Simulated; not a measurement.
Single-point calculation of CH5BN (charge −1)

- system: CH5BN, charge −1
- method: CAM-B3LYP/def2-TZVP, RKS

The geometry was optimised with PBE0/def2-SVP.

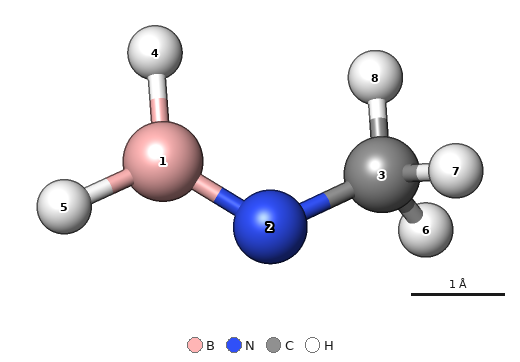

Fig. 1: The structure as given in the input (ball-and-stick view, seen at a tilt; atoms are numbered from 1 in the order of the input). Bond lengths as drawn: B–H 1.25 to 1.26 Å, B–N 1.36 Å, C–H 1.12 to 1.13 Å and C–N 1.42 Å.

## Summary

| quantity | value |
| --- | --- |
| outcome | converged |
| total energy | −120.701816 hartree |
| basis functions | 123 |
| SCF solution under orbital rotations | stable |
| hardware | 1 thread of Arm Neoverse V2, 24 GiB of memory available, shared host |
| wall time | 2.6 s |
| peak memory | 0.18 GiB |

## The input
```yaml
crystal:
  periodic: [false, false, false]
  atoms:
    - {symbol: B, position_ang: [-0.297403, 1.038973, -0.821379]}
    - {symbol: N, position_ang: [0.319153, 0.632685, 0.321139]}
    - {symbol: C, position_ang: [0.310479, -0.731476, 0.698790]}
    - {symbol: H, position_ang: [-0.902972, 0.259407, -1.605750]}
    - {symbol: H, position_ang: [-0.295048, 2.236985, -1.161375]}
    - {symbol: H, position_ang: [-0.151017, -0.902838, 1.703760]}
    - {symbol: H, position_ang: [1.338552, -1.159750, 0.808158]}
    - {symbol: H, position_ang: [-0.229543, -1.431286, 0.001057]}
basis:
  gaussian:
    orbitals: def2-TZVP
total_charge: -1
hamiltonian:
  xc: {name: CAM-B3LYP}
```

Command:
```bash
dft run input.yaml --threads 1 --pin off --max-ram 3480MiB --events-out events.jsonl --progress --plain --runs-dir runs
```

## Log
```
Functional definition: CAM-B3LYP
  name "CAM-B3LYP"
  parameter alpha = 0.19
  parameter beta = 0.46
  parameter omega = 0.33/bohr
  parameter ac = 0.81
  exchange = (1 - alpha - beta)*b88_x + beta*b88_x_sr(omega) + alpha*exact_x + beta*exact_x_lr(omega)
  correlation = (1 - ac)*vwn5_c + ac*lyp_c
724 factors; their error is unknown
234 factors; integrals over basis functions are off by at most 2.8e-5 eV
mean field evaluation 1: about -3282.8169 eV, gradient 2.6e1 eV
mean field evaluation 2: about -3282.1307 eV, gradient 3.3e1 eV
mean field evaluation 4: about -3284.4658 eV, gradient 1.3e0 eV
mean field evaluation 8: about -3284.4635 eV, gradient 3.2e-1 eV
mean field evaluation 16: about -3284.4636 eV, gradient 1.7e-5 eV
mean field -3284.46361329 eV, -120.7018114991 hartree, gradient 1.7e-5 eV, S^2 0.000000; 0 other end points of the search recorded, 0 dependent functions left out
reference -3284.46373857 eV, -120.7018161030 hartree; 12, 12 occupied and 111, 111 virtual orbitals, 724 factors
Total energy: -3284.46373857 eV, -120.7018161030 hartree
```
